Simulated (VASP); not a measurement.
## VASP on CsNi: levels and jobs varied

Aim: see what CsNi gives as the level of theory, the job and the settings change. The steps: rough relaxation of the start cell, reference run, total energy, forces and stress (PW91 + D4, through ASE), changed input, a single point (r2SCAN + D3(BJ) + SOC), total energy, forces and stress (PBEsol + D3 + SOC, through ASE) and relaxing cell and atoms (revTPSS + D4 + SOC, through ASE), changed input. The cell is generated by rule, not measured, and may not be a known phase. Left out of this account: 1 further run (self-consistent run: it ended without a result to show).

Calculated with VASP 6.6.1; PBE, spin-polarised from a ferromagnetic start (one magnetic atom a cell); plane waves and PAW (Cs_sv, Ni), in the first sound run; inputs show where later runs differ.

**1. Set-up**

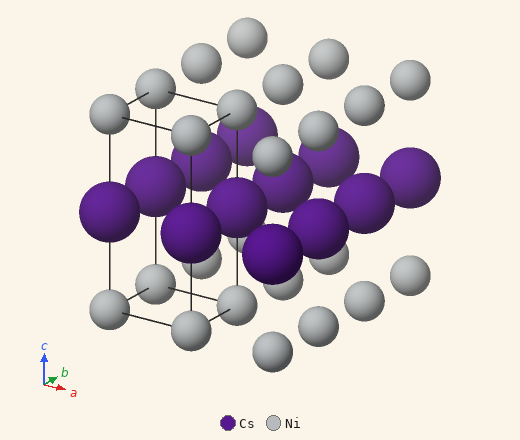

The starting structure, seen slightly off an axis (caesium purple, nickel light grey). 2×3×1 cells are drawn. Some periodic images of atoms are drawn too.

**2. Rough relaxation of the start cell**

The start is only an estimate, so a cheap relaxation brings it near a minimum before any careful run. PBE, the usual starting point, adds the gradient of the density.

INCAR

```
SYSTEM = CsNi
PREC = Normal
ENCUT = 400
EDIFF = 1E-05
NELM = 60
ISMEAR = -1
SIGMA = 0.05
LREAL = .FALSE.
ALGO = Fast
GGA = PE
NBANDS = 16
ISPIN = 2
MAGMOM = 0 1
LMAXMIX = 4
LORBIT = 11
LWAVE = .FALSE.
LCHARG = .FALSE.
IBRION = 2
NSW = 40
ISIF = 3
EDIFFG = -0.04
```

POSCAR

```
CsNi
1.0
    3.5649299600      0.0000000000      0.0000000000
   -1.7824649800      3.0873199100      0.0000000000
    0.0000000000      0.0000000000      5.5263101600
Cs Ni
1 1
Direct
    0.0000000000      0.0000000000      0.5000000000
    0.0000000000      0.0000000000      0.0000000000
```

KPOINTS

```
Automatic mesh
0
Gamma
5 5 3
0 0 0
```

PAW data sets: Cs_sv and Ni (PBE family, release 64).

Launch:

```
mpirun -np 1 vasp_std
```

The program printed:

```text
[banner, memory and clock lines left out]
running    1 mpi-ranks, on    1 nodes
 distrk:  each k-point on    1 cores,    1 groups
 distr:  one band on    1 cores,    1 groups

 POSCAR found type information on POSCAR CsNi
 POSCAR found :  2 types and       2 ions
 LDA part: xc-table for (Slater+PW92), standard interpolation
 POSCAR, INCAR and KPOINTS ok, starting setup
 FFT: planning ... GRIDC
 FFT: planning ... GRID_SOFT
 FFT: planning ... GRID
 WAVECAR not read
 entering main loop
       N       E                     dE             d eps       ncg     rms          rms(c)
DAV:   1     0.101400517546E+03    0.10140E+03   -0.69231E+03   648   0.910E+02
DAV:   2     0.366105321830E+01   -0.97739E+02   -0.91943E+02   744   0.205E+02
DAV:   3    -0.360775026973E+01   -0.72688E+01   -0.71710E+01   824   0.612E+01
DAV:   4    -0.373264003978E+01   -0.12489E+00   -0.12484E+00   744   0.837E+00
DAV:   5    -0.373538736158E+01   -0.27473E-02   -0.27472E-02   848   0.130E+00    0.434E+00
RMM:   6    -0.404861378852E+01   -0.31323E+00   -0.22283E+00   640   0.150E+01    0.831E+00
RMM:   7    -0.350202697260E+01    0.54659E+00   -0.96400E-01   641   0.107E+01    0.156E+00
RMM:   8    -0.346304169852E+01    0.38985E-01   -0.81699E-02   662   0.212E+00    0.678E-01
RMM:   9    -0.345167272009E+01    0.11369E-01   -0.43847E-02   665   0.143E+00    0.456E-01
RMM:  10    -0.345322504068E+01   -0.15523E-02   -0.89610E-03   685   0.594E-01    0.350E-01
RMM:  11    -0.345376925057E+01   -0.54421E-03   -0.15404E-03   669   0.294E-01    0.267E-01
RMM:  12    -0.345335302075E+01    0.41623E-03   -0.80790E-04   645   0.258E-01    0.145E-01
RMM:  13    -0.345337259696E+01   -0.19576E-04   -0.48028E-04   641   0.200E-01    0.544E-02
RMM:  14    -0.345340096339E+01   -0.28366E-04   -0.77133E-05   626   0.654E-02    0.244E-02
RMM:  15    -0.345340639059E+01   -0.54272E-05   -0.18796E-05   474   0.334E-02
   1 F= -.34534064E+01 E0= -.34402579E+01  d E =-.345341E+01  mag=     0.5109
 curvature:   0.00 expect dE= 0.000E+00 dE for cont linesearch  0.000E+00
 trial: gam= 0.00000 g(F)=  0.330E-64 g(S)=  0.544E-01 ort = 0.000E+00 (trialstep = 0.100E+01)
 search vector abs. value=  0.544E-01
 bond charge predicted
       N       E                     dE             d eps       ncg     rms          rms(c)
DAV:   1    -0.372811421508E+01   -0.27471E+00   -0.67147E+00   680   0.182E+01    0.422E+00
RMM:   2    -0.347615121887E+01    0.25196E+00   -0.25370E-01   651   0.384E+00    0.256E+00
RMM:   3    -0.361309845350E+01   -0.13695E+00   -0.32252E-01   654   0.569E+00    0.462E+00
RMM:   4    -0.353528424625E+01    0.77814E-01   -0.22781E-01   649   0.509E+00    0.155E+00
RMM:   5    -0.350128878216E+01    0.33995E-01   -0.23702E-02   655   0.157E+00    0.695E-01
RMM:   6    -0.349022159138E+01    0.11067E-01   -0.90366E-03   652   0.760E-01    0.274E-01
RMM:   7    -0.348999724299E+01    0.22435E-03   -0.29528E-03   654   0.348E-01    0.180E-01
RMM:   8    -0.348998946066E+01    0.77823E-05   -0.91306E-04   656   0.215E-01    0.973E-02
RMM:   9    -0.348996826729E+01    0.21193E-04   -0.15207E-04   637   0.114E-01    0.266E-02
RMM:  10    -0.348997340341E+01   -0.51361E-05   -0.48031E-05   553   0.591E-02
   2 F= -.34899734E+01 E0= -.34785991E+01  d E =-.365670E-01  mag=     0.5159
[...]
3 F= -.34945711E+01 E0= -.34841226E+01  d E =-.411647E-01  mag=     0.5170
[...]
4 F= -.34945857E+01 E0= -.34840743E+01  d E =-.411793E-01  mag=     0.5170
 curvature:  -0.70 expect dE=-0.124E-02 dE for cont linesearch -0.312E-07
 trial: gam= 0.03150 g(F)=  0.147E-64 g(S)=  0.176E-02 ort = 0.491E-04 (trialstep = 0.110E+01)
 search vector abs. value=  0.182E-02
 bond charge predicted
       N       E                     dE             d eps       ncg     rms          rms(c)
DAV:   1    -0.356563381343E+01   -0.71050E-01   -0.58370E-01   640   0.869E+00    0.271E+00
RMM:   2    -0.397663959245E+01   -0.41101E+00   -0.15648E+00   641   0.118E+01    0.865E+00
RMM:   3    -0.349404785363E+01    0.48259E+00   -0.72404E-01   642   0.901E+00    0.615E-01
RMM:   4    -0.349695171402E+01   -0.29039E-02   -0.15474E-02   647   0.658E-01    0.441E-01
RMM:   5    -0.349620285531E+01    0.74886E-03   -0.34370E-03   669   0.482E-01    0.233E-01
RMM:   6    -0.349599256798E+01    0.21029E-03   -0.60607E-04   706   0.158E-01    0.114E-01
RMM:   7    -0.349595113549E+01    0.41432E-04   -0.11184E-04   624   0.847E-02    0.498E-02
RMM:   8    -0.349593432763E+01    0.16808E-04   -0.30687E-05   525   0.384E-02    0.302E-02
RMM:   9    -0.349593032823E+01    0.39994E-05   -0.93536E-06   421   0.233E-02
   5 F= -.34959303E+01 E0= -.34856539E+01  d E =-.134467E-02  mag=     0.5165
 trial-energy change:   -0.001345  1 .order   -0.001432   -0.001935   -0.000929
 step:   2.1111(harm=  2.1111)  dis= 0.00000  next Energy=    -3.496447 (dE=-0.186E-02)
 reached required accuracy - stopping structural energy minimisation
```

Wall time 16 s (1 MPI rank of Intel Xeon Platinum 8488C (Sapphire Rapids), shared host); peak memory 0.13 GiB.

Lines that name or quote the potential files are left out of all logs, and their timing lines are given in words.

OUTCAR, selected parts (step 2):

```text
ion  position               nearest neighbor table
   1  0.000  0.000  0.500-   2 2.76   2 2.76
   2  0.000  0.000  0.000-   1 2.76   1 2.76

  LATTYP: Found a hexagonal cell.
 ALAT       =     3.5649299600
 C/A-ratio  =     1.5501875835

 Subroutine GETGRP returns: Found 24 space group operations
 (whereof 24 operations were pure point group operations)

The static configuration has the point symmetry D_6h.

 Found     10 irreducible k-points:

   k-points           NKPTS =     10   k-points in BZ     NKDIM =     10   number of bands    NBANDS=     16

   dimension x,y,z NGX =    18 NGY =   18 NGZ =   28
   dimension x,y,z NGXF=    36 NGYF=   36 NGZF=   56

   ENCUT  =  400.0 eV  29.40 Ry    5.42 a.u.   5.81  5.81  9.01*2*pi/ulx,y,z

   NELECT =      19.0000    total number of electrons

 k-points in reciprocal lattice and weights: Automatic mesh
   0.00000000  0.00000000  0.00000000       0.013
   0.20000000 -0.00000000  0.00000000       0.080
   0.40000000 -0.00000000  0.00000000       0.080
   0.20000000  0.20000000  0.00000000       0.080
   0.40000000  0.20000000  0.00000000       0.080
   0.00000000  0.00000000  0.33333333       0.027
   0.20000000 -0.00000000  0.33333333       0.160
   0.40000000 -0.00000000  0.33333333       0.160
   0.20000000  0.20000000  0.33333333       0.160
   0.40000000  0.20000000  0.33333333       0.160

 average (electrostatic) potential at core
       1 -49.5361       2 -86.7656

 E-fermi :   3.5397

 spin component 1
 k-point     1 :       0.0000    0.0000    0.0000
  band No.  band energies     occupation
    ...
      6       2.3514      1.00000
      7       2.4880      1.00000
      8       2.4880      1.00000
      9       2.8830      1.00000
     10       2.8830      1.00000
     11       4.8393      0.00000
     12       7.6644      0.00000
     13       7.7314      0.00000
     14       7.7314      0.00000
     15      11.9485      0.00000
    ...

 k-point     2 :       0.2000   -0.0000    0.0000
  band No.  band energies     occupation
    ...
      6       2.3860      1.00000
      7       2.4904      1.00000
      8       2.6057      1.00000
      9       2.6509      1.00000
     10       2.8496      1.00000
     11       5.5010      0.00000
     12       7.0608      0.00000
     13       7.5379      0.00000
     14       9.2483      0.00000
     15      10.6868      0.00000
    ...

 k-point     3 :       0.4000   -0.0000    0.0000
  band No.  band energies     occupation
    ...
      6       2.1763      1.00000
      7       2.3977      1.00000
      8       2.7951      1.00000
      9       2.8066      1.00000
     10       3.3375      0.98278
     11       4.3102      0.00000
     12       5.7819      0.00000
     13       6.5639      0.00000
     14      10.3505      0.00000
     15      10.6114      0.00000
    ...

 k-point     4 :       0.2000    0.2000    0.0000
  band No.  band energies     occupation
    ...
      6       2.3501      1.00000
      7       2.3723      1.00000
      8       2.5165      1.00000
      9       2.7383      1.00000
     10       3.0461      0.99995
     11       6.1564      0.00000
     12       6.2619      0.00000
     13       7.5600      0.00000
     14       8.8644      0.00000
     15       8.9262      0.00000
    ...

 k-point     5 :       0.4000    0.2000    0.0000
  band No.  band energies     occupation
    ...
      5       2.2159      1.00000
      6       2.2254      1.00000
      7       2.4492      1.00000
      8       2.6228      1.00000
      9       2.6374      1.00000
     10       4.7137      0.00000
     11       5.6819      0.00000
     12       5.9071      0.00000
     13       6.0615      0.00000
     14       7.6943      0.00000
    ...

 k-point     6 :       0.0000    0.0000    0.3333
  band No.  band energies     occupation
    ...
      6       2.4914      1.00000
      7       2.4914      1.00000
      8       2.7829      1.00000
      9       2.9346      0.99999
     10       2.9346      0.99999
     11       4.5129      0.00000
     12       5.7158      0.00000
     13       7.7238      0.00000
     14       7.7238      0.00000
     15      11.2675      0.00000
    ...

  Total       -0.0784741     -0.0784741     -0.0693464     -0.0000000     -0.0000000      0.0000000
  in kB       -2.0767047     -2.0767047     -1.8351535     -0.0000000     -0.0000000      0.0000000
  external PRESSURE =      -1.9961876 kB  Pullay stress =       0.0000000 kB

  energy-cutoff  :      400.00
  volume of cell :       60.54
      direct lattice vectors                 reciprocal lattice vectors
     3.480561853  0.000000000  0.000000000     0.287309935  0.165878468  0.000000000
    -1.740280926  3.014254986  0.000000000     0.000000000  0.331756937  0.000000000
    -0.000000000 -0.000000000  5.770756520     0.000000000 -0.000000000  0.173287505

 POSITION                                       TOTAL-FORCE (eV/Angst)
 -----------------------------------------------------------------------------------
     -1.74028      3.01425      2.88538        -0.000000      0.000000      0.000000
     -0.00000     -0.00000      5.77076         0.000000     -0.000000      0.000000
 -----------------------------------------------------------------------------------
    total drift:                               -0.000000      0.000000      0.000000

  FREE ENERGIE OF THE ION-ELECTRON SYSTEM (eV)
  ---------------------------------------------------
  free  energy   TOTEN  =        -3.4959303282 eV

  energy  without entropy=       -3.4753775659  energy(sigma->0) =       -3.48565395

 reached required accuracy - stopping structural energy minimisation

 total charge
# of ion       s       p       d       tot
------------------------------------------
    1        1.845   4.635   0.168   6.647
    2        0.375   0.115   8.393   8.883
--------------------------------------------------
tot          2.220   4.750   8.561  15.530

 magnetization (x)
# of ion       s       p       d       tot
------------------------------------------
    1        0.000   0.002  -0.016  -0.013
    2        0.011  -0.001   0.571   0.581
--------------------------------------------------
tot          0.012   0.001   0.555   0.568

[... 6 further parts left out ...]
```

CONTCAR:

```
CsNi
   1.00000000000000
     3.4805618527843709    0.0000000000000000    0.0000000000000000
    -1.7402809263921855    3.0142549857461840    0.0000000000000000
    -0.0000000000000000   -0.0000000000000000    5.7707565197700772
  Cs              Ni
     1     1
Direct
     0.0000000000000000    1.0000000000000000    0.5000000000000000
     0.0000000000000000    0.0000000000000000    1.0000000000000000
```

The cell holds one magnetic atom, so no antiferromagnetic order fits into it. The k-mesh is coarse for a metal. LASPH is off, so gradient terms of the non-spherical density inside the spheres are left out; for open d or f shells this can shift gaps and moments. This relaxation is a rough one on cheap settings, only to bring the start near its minimum. The run keeps the 24 symmetry operations of its start, so it cannot find a distortion of lower symmetry.

Relaxation path:

```csv
step,energy less that of the first step (eV),largest force (eV/Å),pressure (GPa),volume (Å³)
1,0.0000,0.0000,0.22,60.82
2,-0.0366,0.0000,-0.30,61.15
3,-0.0412,0.0000,-0.52,61.29
4,-0.0412,0.0000,-0.41,61.28
5,-0.0425,0.0000,-0.20,60.54
```

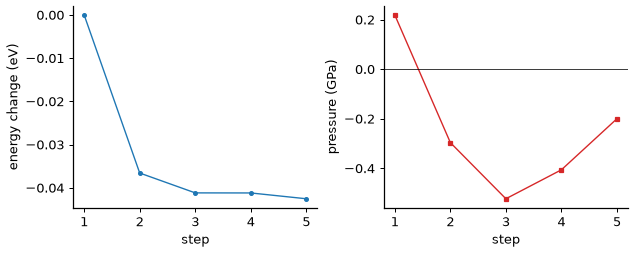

Energy and pressure along the relaxation.

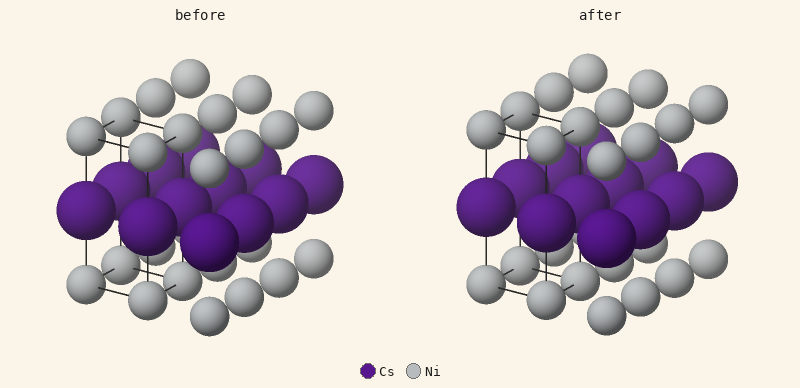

The structure before and after the relaxation, drawn at the same scale.

```
conventional cell, symmetrised  before  after  change
                         a (Å)   3.565  3.481  -2.4 %
                         b (Å)   3.565  3.481  -2.4 %
                         c (Å)   5.526  5.771  +4.4 %
              volume (Å³/atom)   30.41  30.27  -0.5 %
```

Final coordinates:

```cif
data_structure
_symmetry_space_group_name_H-M 'P 1'
_symmetry_Int_Tables_number 1
_cell_length_a 3.4806
_cell_length_b 3.4806
_cell_length_c 5.7708
_cell_angle_alpha 90.000
_cell_angle_beta 90.000
_cell_angle_gamma 120.000
_cell_volume 60.54
loop_
_atom_site_label
_atom_site_type_symbol
_atom_site_fract_x
_atom_site_fract_y
_atom_site_fract_z
_atom_site_occupancy
Cs1 Cs 0.00000 0.00000 0.50000 1
Ni2 Ni 0.00000 0.00000 0.00000 1
```

Numbers from this step:

```
electrons                                         : 19
bands                                             : 16
irreducible k-points                              : 10
symmetry operations                               : 24
free energy (TOTEN)                               : -3.496 eV
energy at zero smearing                           : -3.486 eV
Fermi energy                                      : 3.540 eV
pressure                                          : -0.1996 GPa
moment of the cell, from the last line of the log : 0.5165 μB
metallic                                          : yes
SCF cycles over all ionic steps                   : 49
```

Spin moment in the PAW sphere by atom:

```csv
atom,spin moment in the PAW sphere (μB)
Cs1,-0.013
Ni2,0.581
```

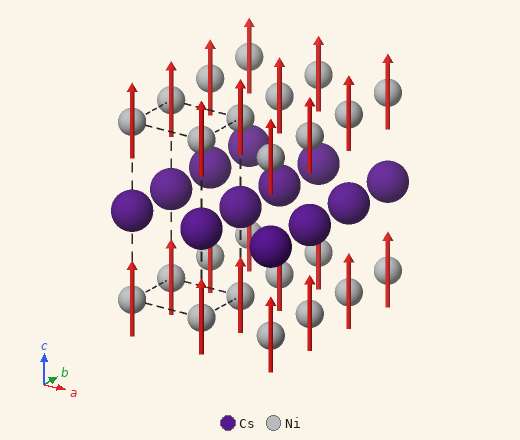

Spin moment in the PAW sphere as arrows, the longest 0.581 μB. Up and down stand for the sign. Arrows give size and sign along the axis of quantisation, drawn up and down the page. 2×3×1 cells are drawn. Some periodic images of atoms are drawn too.

It ends with forces that vanish by symmetry and a pressure of -0.20 GPa.

[end of part 1 of 4]

[Lines on the potential files, build, host, timing and source positions are cut from VASP's logs without a mark.]

[Logs are printed without paths, hosts, clocks, repeated set-up lines and the standing remarks that a program may print on its own settings, such as how far it seeks lower states.]

[Hosts, paths, dates, database ids (printed as entryN), source tags and the programs' standing remarks are cut or masked in the printed files.]

[A measured line is paired with the nearest computed mode of its activity, which favours agreement.]

[In band tables of VASP the shares of atoms and orbitals are scaled to a sum of 1 inside the atoms' spheres.]
